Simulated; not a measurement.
**C3H10Si: molecular dynamics (part 1 of 3)**

System: C3H10Si.
Method: RKS PBE-D4/def2-SVP.

It belongs to a series of runs on one base structure; here: dynamics from the highest image of the converged band. Figures and captions count atoms from 1; the log counts them from 0 in places.

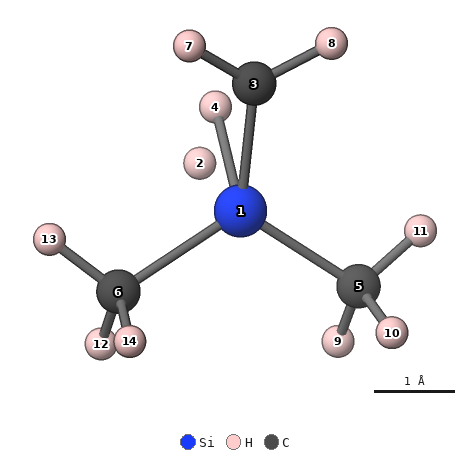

Figure 1. The input geometry (ball-and-stick view, seen at a tilt; atoms are numbered from 1 in the order of the input).

## Summary

```tsv
quantity	value
outcome	finished
mean temperature over the second half	1207 K
trajectory	200 steps, 100 fs
ensemble	nve
temperature in the input	300.0 K
time step	0.5 fs
potential energy (last step)	−11137.1229 eV
mean-field energy (last step)	−11136.8708 eV
largest force (length of the vector) (last step)	10.710 eV/Å
hardware	2 threads of Intel Xeon (Sapphire Rapids), 16 GiB of memory available, shared host
wall time	4.7 min (CPU time 9.1 min)
peak memory	0.16 GiB
```

## Remarks

So short a trajectory is not equilibrated.

## Input
```yaml
crystal:
  periodic: [false, false, false]
  atoms:
    - { symbol: Si, position_ang: [0.095187, 0.071653, -0.080519] }
    - { symbol: H, position_ang: [0.108433, -1.813921, -0.159349] }
    - { symbol: C, position_ang: [1.4364, 0.29363, -1.200867] }
    - { symbol: H, position_ang: [0.804436, -1.306836, -0.724991] }
    - { symbol: C, position_ang: [0.362154, 0.15481, 1.770522] }
    - { symbol: C, position_ang: [-1.681285, 0.245596, -0.645082] }
    - { symbol: H, position_ang: [1.266475, 0.47338, -2.274721] }
    - { symbol: H, position_ang: [2.470021, 0.427371, -0.843087] }
    - { symbol: H, position_ang: [-0.368647, -0.468194, 2.323949] }
    - { symbol: H, position_ang: [0.253949, 1.209282, 2.10443] }
    - { symbol: H, position_ang: [1.388601, -0.176823, 2.024034] }
    - { symbol: H, position_ang: [-2.360594, -0.415009, -0.069789] }
    - { symbol: H, position_ang: [-1.769402, 0.006354, -1.723353] }
    - { symbol: H, position_ang: [-2.00593, 1.298511, -0.501478] }
basis:
  gaussian: { orbitals: def2-SVP }
hamiltonian:
  xc: pbe
  dispersion: d4
md:
  timestep: 0.5
  n_steps: 200
  ensemble: nve
  temperature: 300.0
  initial_velocities: maxwell_boltzmann
  seed: 4014
```

Run as:
```bash
dft run input.yaml --threads 2 --pin off --max-ram 3072MiB --backend cpu --events-out ev --progress --plain --runs-dir out
```

## Log
```
Engine: dft, x86_64-unknown-linux-gnu
Functional definition: PBE
  parameter kappa = 0.804
  parameter beta = 0.06672455060314922
  exchange = pbe_x(kappa = kappa, mu = beta*pi^2/3)
  correlation = pbe_c(beta = beta)
1250 factors; their error is unknown
mean field evaluation 1: about -11115.3751 eV, gradient 8.8e1 eV
mean field evaluation 2: about -11077.0492 eV, gradient 1.3e2 eV
mean field evaluation 4: about -11134.5225 eV, gradient 1.6e1 eV
mean field evaluation 8: about -11135.2129 eV, gradient 2.1e-1 eV
mean field evaluation 16: about -11135.1505 eV, gradient 2.3e-4 eV
mean field -11135.15049426 eV, -409.2092329878 hartree, gradient 7.0e-5 eV, S^2 0.000000; 0 other end points of the search recorded, 0 dependent functions left out
the calculation of the forces begins
reference -11135.15053297 eV, -409.2092344105 hartree; 21, 21 occupied and 89, 89 virtual orbitals, 1250 factors
md step     0: t =     0.00 fs  T =   300.0 K  F+E_penalty+E_count = -11135.43108479 eV  E_kin = 0.465336 eV  conserved = -11134.96574879 eV  (27 SCF iters)
these checks for a lower state are left out or cut short: starts, cluster_reference, orbital_swaps, neighbouring_geometries, increment
1250 factors; their error is unknown
mean field -11135.14179267 eV, -409.2089132103 hartree, gradient 1.4e-5 eV, S^2 0.000000; 0 other end points of the search recorded, 0 dependent functions left out
the calculation of the forces begins
reference -11135.14183145 eV, -409.2089146357 hartree; 21, 21 occupied and 89, 89 virtual orbitals, 1250 factors
md step     1: t =     0.50 fs  T =   294.6 K  F+E_penalty+E_count = -11135.42255949 eV  E_kin = 0.456965 eV  conserved = -11134.96559427 eV  (31 SCF iters, 3 dispersion substeps)
[... from here on the SCF iterations and repeated set-up lines of each step are left out, up to the last step ...]
md step     2: t =     1.00 fs  T =   280.1 K  F+E_penalty+E_count = -11135.39953878 eV  E_kin = 0.434465 eV  conserved = -11134.96507329 eV  (30 SCF iters, 3 dispersion substeps)
md step     3: t =     1.50 fs  T =   261.8 K  F+E_penalty+E_count = -11135.37038803 eV  E_kin = 0.406072 eV  conserved = -11134.96431640 eV  (31 SCF iters, 3 dispersion substeps)
md step     4: t =     2.00 fs  T =   247.2 K  F+E_penalty+E_count = -11135.34701349 eV  E_kin = 0.383445 eV  conserved = -11134.96356888 eV  (31 SCF iters, 3 dispersion substeps)
md step     5: t =     2.50 fs  T =   243.7 K  F+E_penalty+E_count = -11135.34107135 eV  E_kin = 0.377983 eV  conserved = -11134.96308857 eV  (31 SCF iters, 3 dispersion substeps)
md step     6: t =     3.00 fs  T =   256.0 K  F+E_penalty+E_count = -11135.36006225 eV  E_kin = 0.397062 eV  conserved = -11134.96300034 eV  (31 SCF iters, 3 dispersion substeps)
md step     7: t =     3.50 fs  T =   285.1 K  F+E_penalty+E_count = -11135.40545278 eV  E_kin = 0.442232 eV  conserved = -11134.96322086 eV  (30 SCF iters, 3 dispersion substeps)
md step     8: t =     4.00 fs  T =   329.1 K  F+E_penalty+E_count = -11135.47392244 eV  E_kin = 0.510402 eV  conserved = -11134.96352084 eV  (30 SCF iters, 3 dispersion substeps)
md step     9: t =     4.50 fs  T =   385.0 K  F+E_penalty+E_count = -11135.56083283 eV  E_kin = 0.597163 eV  conserved = -11134.96366999 eV  (30 SCF iters, 3 dispersion substeps)
md step    10: t =     5.00 fs  T =   451.5 K  F+E_penalty+E_count = -11135.66381248 eV  E_kin = 0.700265 eV  conserved = -11134.96354798 eV  (31 SCF iters, 3 dispersion substeps)
md step    11: t =     5.50 fs  T =   529.6 K  F+E_penalty+E_count = -11135.78469874 eV  E_kin = 0.821514 eV  conserved = -11134.96318464 eV  (30 SCF iters, 3 dispersion substeps)
md step    12: t =     6.00 fs  T =   622.9 K  F+E_penalty+E_count = -11135.92898474 eV  E_kin = 0.966226 eV  conserved = -11134.96275871 eV  (29 SCF iters, 3 dispersion substeps)
md step    13: t =     6.50 fs  T =   735.8 K  F+E_penalty+E_count = -11136.10390872 eV  E_kin = 1.141369 eV  conserved = -11134.96254015 eV  (29 SCF iters, 3 dispersion substeps)
md step    14: t =     7.00 fs  T =   872.9 K  F+E_penalty+E_count = -11136.31706987 eV  E_kin = 1.354035 eV  conserved = -11134.96303466 eV  (30 SCF iters, 3 dispersion substeps)
md step    15: t =     7.50 fs  T =  1032.3 K  F+E_penalty+E_count = -11136.56602378 eV  E_kin = 1.601206 eV  conserved = -11134.96481762 eV  (30 SCF iters, 3 dispersion substeps)
md step    16: t =     8.00 fs  T =  1200.0 K  F+E_penalty+E_count = -11136.82949226 eV  E_kin = 1.861407 eV  conserved = -11134.96808531 eV  (28 SCF iters, 3 dispersion substeps)
md step    17: t =     8.50 fs  T =  1350.6 K  F+E_penalty+E_count = -11137.06684999 eV  E_kin = 2.094920 eV  conserved = -11134.97193001 eV  (27 SCF iters, 3 dispersion substeps)
md step    18: t =     9.00 fs  T =  1455.9 K  F+E_penalty+E_count = -11137.23187397 eV  E_kin = 2.258203 eV  conserved = -11134.97367080 eV  (27 SCF iters, 3 dispersion substeps)
md step    19: t =     9.50 fs  T =  1508.1 K  F+E_penalty+E_count = -11137.30961230 eV  E_kin = 2.339251 eV  conserved = -11134.97036177 eV  (27 SCF iters, 3 dispersion substeps)
md step    20: t =    10.00 fs  T =  1539.7 K  F+E_penalty+E_count = -11137.35201531 eV  E_kin = 2.388227 eV  conserved = -11134.96378826 eV  (27 SCF iters, 3 dispersion substeps)
md step    21: t =    10.50 fs  T =  1602.8 K  F+E_penalty+E_count = -11137.44799960 eV  E_kin = 2.486069 eV  conserved = -11134.96193065 eV  (27 SCF iters, 3 dispersion substeps)
md step    22: t =    11.00 fs  T =  1710.1 K  F+E_penalty+E_count = -11137.62074161 eV  E_kin = 2.652504 eV  conserved = -11134.96823755 eV  (27 SCF iters, 3 dispersion substeps)
md step    23: t =    11.50 fs  T =  1812.0 K  F+E_penalty+E_count = -11137.78631235 eV  E_kin = 2.810609 eV  conserved = -11134.97570370 eV  (27 SCF iters, 3 dispersion substeps)
md step    24: t =    12.00 fs  T =  1846.5 K  F+E_penalty+E_count = -11137.84198675 eV  E_kin = 2.864188 eV  conserved = -11134.97779898 eV  (27 SCF iters, 3 dispersion substeps)
md step    25: t =    12.50 fs  T =  1792.4 K  F+E_penalty+E_count = -11137.75498991 eV  E_kin = 2.780159 eV  conserved = -11134.97483059 eV  (27 SCF iters, 3 dispersion substeps)
md step    26: t =    13.00 fs  T =  1672.8 K  F+E_penalty+E_count = -11137.56464022 eV  E_kin = 2.594673 eV  conserved = -11134.96996672 eV  (28 SCF iters, 3 dispersion substeps)
md step    27: t =    13.50 fs  T =  1531.0 K  F+E_penalty+E_count = -11137.34048552 eV  E_kin = 2.374791 eV  conserved = -11134.96569423 eV  (28 SCF iters, 3 dispersion substeps)
md step    28: t =    14.00 fs  T =  1407.0 K  F+E_penalty+E_count = -11137.14567673 eV  E_kin = 2.182387 eV  conserved = -11134.96329017 eV  (31 SCF iters, 3 dispersion substeps)
md step    29: t =    14.50 fs  T =  1323.5 K  F+E_penalty+E_count = -11137.01583657 eV  E_kin = 2.052841 eV  conserved = -11134.96299523 eV  (30 SCF iters, 3 dispersion substeps)
md step    30: t =    15.00 fs  T =  1282.5 K  F+E_penalty+E_count = -11136.95350626 eV  E_kin = 1.989305 eV  conserved = -11134.96420114 eV  (30 SCF iters, 3 dispersion substeps)
md step    31: t =    15.50 fs  T =  1271.7 K  F+E_penalty+E_count = -11136.93837042 eV  E_kin = 1.972485 eV  conserved = -11134.96588574 eV  (29 SCF iters, 3 dispersion substeps)
md step    32: t =    16.00 fs  T =  1273.9 K  F+E_penalty+E_count = -11136.94318921 eV  E_kin = 1.976021 eV  conserved = -11134.96716831 eV  (30 SCF iters, 3 dispersion substeps)
md step    33: t =    16.50 fs  T =  1276.3 K  F+E_penalty+E_count = -11136.94729450 eV  E_kin = 1.979656 eV  conserved = -11134.96763871 eV  (30 SCF iters, 3 dispersion substeps)
md step    34: t =    17.00 fs  T =  1272.9 K  F+E_penalty+E_count = -11136.94176734 eV  E_kin = 1.974469 eV  conserved = -11134.96729820 eV  (30 SCF iters, 3 dispersion substeps)
md step    35: t =    17.50 fs  T =  1265.8 K  F+E_penalty+E_count = -11136.92982290 eV  E_kin = 1.963403 eV  conserved = -11134.96641982 eV  (29 SCF iters, 3 dispersion substeps)
md step    36: t =    18.00 fs  T =  1262.2 K  F+E_penalty+E_count = -11136.92313661 eV  E_kin = 1.957772 eV  conserved = -11134.96536510 eV  (30 SCF iters, 3 dispersion substeps)
md step    37: t =    18.50 fs  T =  1271.2 K  F+E_penalty+E_count = -11136.93630345 eV  E_kin = 1.971813 eV  conserved = -11134.96449053 eV  (28 SCF iters, 3 dispersion substeps)
md step    38: t =    19.00 fs  T =  1300.6 K  F+E_penalty+E_count = -11136.98154090 eV  E_kin = 2.017457 eV  conserved = -11134.96408389 eV  (28 SCF iters, 3 dispersion substeps)
md step    39: t =    19.50 fs  T =  1354.7 K  F+E_penalty+E_count = -11137.06576164 eV  E_kin = 2.101287 eV  conserved = -11134.96447481 eV  (31 SCF iters, 3 dispersion substeps)
md step    40: t =    20.00 fs  T =  1430.0 K  F+E_penalty+E_count = -11137.18423846 eV  E_kin = 2.218169 eV  conserved = -11134.96606985 eV  (30 SCF iters, 3 dispersion substeps)
md step    41: t =    20.50 fs  T =  1511.8 K  F+E_penalty+E_count = -11137.31432304 eV  E_kin = 2.344914 eV  conserved = -11134.96940931 eV  (30 SCF iters, 3 dispersion substeps)
md step    42: t =    21.00 fs  T =  1568.5 K  F+E_penalty+E_count = -11137.40790529 eV  E_kin = 2.432984 eV  conserved = -11134.97492086 eV  (30 SCF iters, 3 dispersion substeps)
md step    43: t =    21.50 fs  T =  1552.2 K  F+E_penalty+E_count = -11137.38946592 eV  E_kin = 2.407619 eV  conserved = -11134.98184740 eV  (30 SCF iters, 3 dispersion substeps)
md step    44: t =    22.00 fs  T =  1411.4 K  F+E_penalty+E_count = -11137.17511236 eV  E_kin = 2.189258 eV  conserved = -11134.98585414 eV  (29 SCF iters, 3 dispersion substeps)
md step    45: t =    22.50 fs  T =  1137.3 K  F+E_penalty+E_count = -11136.74229947 eV  E_kin = 1.764100 eV  conserved = -11134.97819969 eV  (29 SCF iters, 3 dispersion substeps)
md step    46: t =    23.00 fs  T =   831.0 K  F+E_penalty+E_count = -11136.24610585 eV  E_kin = 1.288987 eV  conserved = -11134.95711877 eV  (30 SCF iters, 3 dispersion substeps)
md step    47: t =    23.50 fs  T =   686.4 K  F+E_penalty+E_count = -11136.00937602 eV  E_kin = 1.064723 eV  conserved = -11134.94465328 eV  (29 SCF iters, 3 dispersion substeps)
md step    48: t =    24.00 fs  T =   806.0 K  F+E_penalty+E_count = -11136.20862991 eV  E_kin = 1.250133 eV  conserved = -11134.95849644 eV  (29 SCF iters, 3 dispersion substeps)
md step    49: t =    24.50 fs  T =  1076.9 K  F+E_penalty+E_count = -11136.64842310 eV  E_kin = 1.670339 eV  conserved = -11134.97808395 eV  (29 SCF iters, 3 dispersion substeps)
md step    50: t =    25.00 fs  T =  1314.9 K  F+E_penalty+E_count = -11137.02365886 eV  E_kin = 2.039537 eV  conserved = -11134.98412183 eV  (29 SCF iters, 3 dispersion substeps)
md step    51: t =    25.50 fs  T =  1432.5 K  F+E_penalty+E_count = -11137.20211376 eV  E_kin = 2.221978 eV  conserved = -11134.98013582 eV  (29 SCF iters, 3 dispersion substeps)
md step    52: t =    26.00 fs  T =  1440.1 K  F+E_penalty+E_count = -11137.20806169 eV  E_kin = 2.233798 eV  conserved = -11134.97426341 eV  (30 SCF iters, 3 dispersion substeps)
md step    53: t =    26.50 fs  T =  1380.6 K  F+E_penalty+E_count = -11137.11149413 eV  E_kin = 2.141495 eV  conserved = -11134.96999870 eV  (31 SCF iters, 3 dispersion substeps)
md step    54: t =    27.00 fs  T =  1290.4 K  F+E_penalty+E_count = -11136.96927655 eV  E_kin = 2.001621 eV  conserved = -11134.96765529 eV  (30 SCF iters, 3 dispersion substeps)
md step    55: t =    27.50 fs  T =  1190.7 K  F+E_penalty+E_count = -11136.81357809 eV  E_kin = 1.846990 eV  conserved = -11134.96658839 eV  (30 SCF iters, 3 dispersion substeps)
md step    56: t =    28.00 fs  T =  1092.5 K  F+E_penalty+E_count = -11136.66078207 eV  E_kin = 1.694531 eV  conserved = -11134.96625092 eV  (29 SCF iters, 3 dispersion substeps)
md step    57: t =    28.50 fs  T =  1000.0 K  F+E_penalty+E_count = -11136.51716905 eV  E_kin = 1.551065 eV  conserved = -11134.96610382 eV  (30 SCF iters, 3 dispersion substeps)
md step    58: t =    29.00 fs  T =   916.0 K  F+E_penalty+E_count = -11136.38649125 eV  E_kin = 1.420760 eV  conserved = -11134.96573173 eV  (30 SCF iters, 3 dispersion substeps)
md step    59: t =    29.50 fs  T =   846.2 K  F+E_penalty+E_count = -11136.27750562 eV  E_kin = 1.312633 eV  conserved = -11134.96487301 eV  (30 SCF iters, 3 dispersion substeps)
md step    60: t =    30.00 fs  T =   801.3 K  F+E_penalty+E_count = -11136.20638827 eV  E_kin = 1.242892 eV  conserved = -11134.96349601 eV  (30 SCF iters, 3 dispersion substeps)
md step    61: t =    30.50 fs  T =   795.7 K  F+E_penalty+E_count = -11136.19618174 eV  E_kin = 1.234190 eV  conserved = -11134.96199163 eV  (30 SCF iters, 3 dispersion substeps)
md step    62: t =    31.00 fs  T =   844.2 K  F+E_penalty+E_count = -11136.27053008 eV  E_kin = 1.309402 eV  conserved = -11134.96112774 eV  (30 SCF iters, 3 dispersion substeps)
md step    63: t =    31.50 fs  T =   955.0 K  F+E_penalty+E_count = -11136.44306760 eV  E_kin = 1.481397 eV  conserved = -11134.96167110 eV  (30 SCF iters, 3 dispersion substeps)
md step    64: t =    32.00 fs  T =  1123.3 K  F+E_penalty+E_count = -11136.70646164 eV  E_kin = 1.742439 eV  conserved = -11134.96402282 eV  (30 SCF iters, 3 dispersion substeps)
md step    65: t =    32.50 fs  T =  1325.9 K  F+E_penalty+E_count = -11137.02464790 eV  E_kin = 2.056637 eV  conserved = -11134.96801062 eV  (30 SCF iters, 3 dispersion substeps)
md step    66: t =    33.00 fs  T =  1524.2 K  F+E_penalty+E_count = -11137.33752967 eV  E_kin = 2.364269 eV  conserved = -11134.97326051 eV  (30 SCF iters, 3 dispersion substeps)
md step    67: t =    33.50 fs  T =  1669.3 K  F+E_penalty+E_count = -11137.56878803 eV  E_kin = 2.589355 eV  conserved = -11134.97943327 eV  (30 SCF iters, 3 dispersion substeps)
md step    68: t =    34.00 fs  T =  1707.7 K  F+E_penalty+E_count = -11137.63380365 eV  E_kin = 2.648857 eV  conserved = -11134.98494667 eV  (30 SCF iters, 3 dispersion substeps)
md step    69: t =    34.50 fs  T =  1602.3 K  F+E_penalty+E_count = -11137.47006276 eV  E_kin = 2.485299 eV  conserved = -11134.98476327 eV  (29 SCF iters, 3 dispersion substeps)
md step    70: t =    35.00 fs  T =  1380.2 K  F+E_penalty+E_count = -11137.11316728 eV  E_kin = 2.140886 eV  conserved = -11134.97228124 eV  (28 SCF iters, 3 dispersion substeps)
md step    71: t =    35.50 fs  T =  1173.6 K  F+E_penalty+E_count = -11136.77361696 eV  E_kin = 1.820398 eV  conserved = -11134.95321847 eV  (29 SCF iters, 3 dispersion substeps)
md step    72: t =    36.00 fs  T =  1146.8 K  F+E_penalty+E_count = -11136.72906983 eV  E_kin = 1.778790 eV  conserved = -11134.95028032 eV  (28 SCF iters, 3 dispersion substeps)
md step    73: t =    36.50 fs  T =  1323.1 K  F+E_penalty+E_count = -11137.01954648 eV  E_kin = 2.052246 eV  conserved = -11134.96730075 eV  (29 SCF iters, 3 dispersion substeps)
md step    74: t =    37.00 fs  T =  1559.0 K  F+E_penalty+E_count = -11137.39981041 eV  E_kin = 2.418134 eV  conserved = -11134.98167610 eV  (30 SCF iters, 3 dispersion substeps)
md step    75: t =    37.50 fs  T =  1710.1 K  F+E_penalty+E_count = -11137.63572525 eV  E_kin = 2.652541 eV  conserved = -11134.98318384 eV  (29 SCF iters, 3 dispersion substeps)
md step    76: t =    38.00 fs  T =  1734.9 K  F+E_penalty+E_count = -11137.66886753 eV  E_kin = 2.691054 eV  conserved = -11134.97781359 eV  (30 SCF iters, 3 dispersion substeps)
md step    77: t =    38.50 fs  T =  1664.5 K  F+E_penalty+E_count = -11137.55368237 eV  E_kin = 2.581770 eV  conserved = -11134.97191252 eV  (30 SCF iters, 3 dispersion substeps)
md step    78: t =    39.00 fs  T =  1546.3 K  F+E_penalty+E_count = -11137.36627648 eV  E_kin = 2.398541 eV  conserved = -11134.96773508 eV  (31 SCF iters, 3 dispersion substeps)
md step    79: t =    39.50 fs  T =  1417.7 K  F+E_penalty+E_count = -11137.16437479 eV  E_kin = 2.199084 eV  conserved = -11134.96529125 eV  (30 SCF iters, 3 dispersion substeps)
md step    80: t =    40.00 fs  T =  1301.6 K  F+E_penalty+E_count = -11136.98291058 eV  E_kin = 2.018880 eV  conserved = -11134.96403089 eV  (31 SCF iters, 3 dispersion substeps)
md step    81: t =    40.50 fs  T =  1210.6 K  F+E_penalty+E_count = -11136.84127025 eV  E_kin = 1.877716 eV  conserved = -11134.96355429 eV  (31 SCF iters, 3 dispersion substeps)
md step    82: t =    41.00 fs  T =  1149.2 K  F+E_penalty+E_count = -11136.74597601 eV  E_kin = 1.782550 eV  conserved = -11134.96342571 eV  (31 SCF iters, 3 dispersion substeps)
md step    83: t =    41.50 fs  T =  1118.7 K  F+E_penalty+E_count = -11136.69880002 eV  E_kin = 1.735290 eV  conserved = -11134.96350962 eV  (30 SCF iters, 3 dispersion substeps)
```
